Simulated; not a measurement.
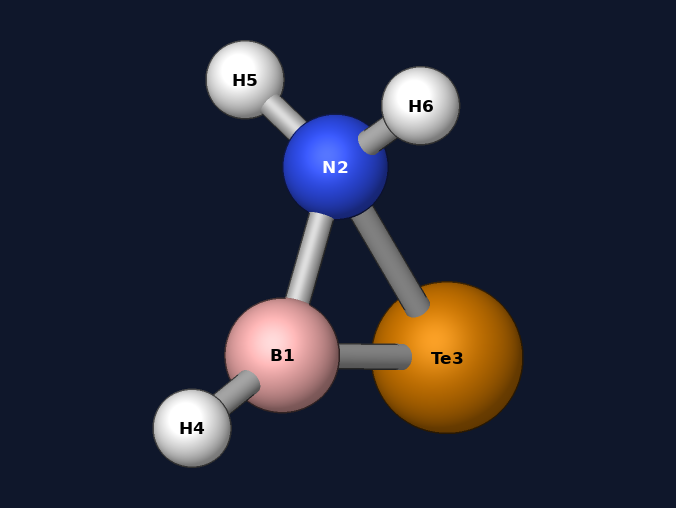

The questions are on Mulliken charges. The species has charge +1 and is a spin singlet. The computed structure is the end point of a PBE0-D4/def2-TZVP optimisation. No frequency run is at hand to confirm it as a minimum. Method: RKS PBE0-D4/def2-TZVP, core potentials on Te.

Give the Mulliken charges atom by atom.

```json
{"atom": "B1", "value (e)": "0.00"}
{"atom": "N2", "value (e)": "−0.33"}
{"atom": "Te3", "value (e)": "0.52"}
{"atom": "H4", "value (e)": "0.15"}
{"atom": "H5", "value (e)": "0.33"}
{"atom": "H6", "value (e)": "0.33"}
```

Mulliken values depend strongly on the basis set and can even reverse the polarity of a bond.

Run time: the PBE0-D4/def2-TZVP relaxation behind this (6 atoms in its input) took 15 s of wall time on 2 threads of Arm Neoverse V1. The host was shared, and the program was a development build.
